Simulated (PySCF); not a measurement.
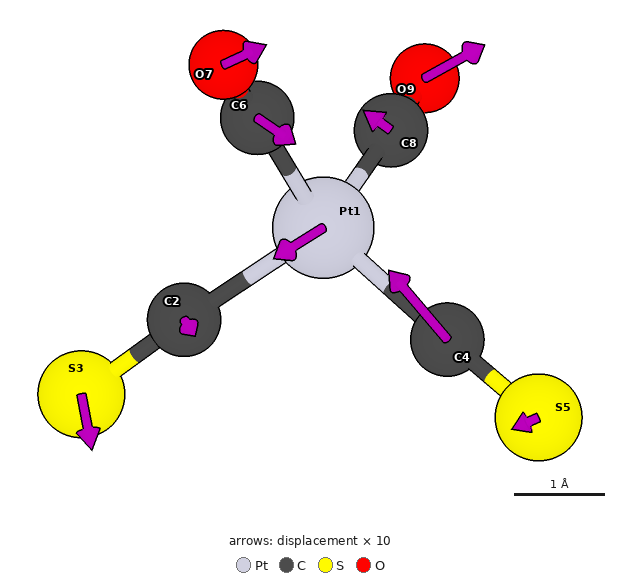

A relaxation of PtC$_{4}$S$_{2}$O$_{2}$. The starting structure is drawn; purple arrows show the displacements, magnified 10 times. The two geometries are superimposed by the best rigid fit.

A ball-and-stick model, seen at a tilt.

The start comes from GFN2-xTB. Its atoms were then displaced at random by about 0.03 Å.

All numbers below come from PySCF 2.14.0, density-fitted response routines, PBE0-D3(BJ)/def2-SVP geometry optimisation, gas phase. 

Describe the change and its energy.

After 10 geometry steps the energy has fallen by 58.2 kJ/mol. The largest move after the best rigid fit is that of C4, 0.12 Å. Largest moves by element: C 0.12 Å, O 0.10 Å, Pt 0.08 Å, S 0.07 Å. Some distances before and after: Pt1–C4 2.048 → 1.931 Å, C4–S5 1.443 → 1.544 Å, Pt1–C6 2.088 → 1.995 Å, Pt1–C8 1.914 → 1.995 Å. Among the angles between lasting bonds that change: C2–Pt1–C6 106.2° → 110.1°, Pt1–C8–O9 173.4° → 176.4°, C6–Pt1–C8 109.4° → 106.7°.

Timing: the PBE0-D3(BJ)/def2-SVP geometry optimisation behind this (9 atoms in its input) took 3.4 min on one thread of Intel Xeon Platinum 8488C, with a peak memory of 0.62 GiB. The host was shared with other jobs.
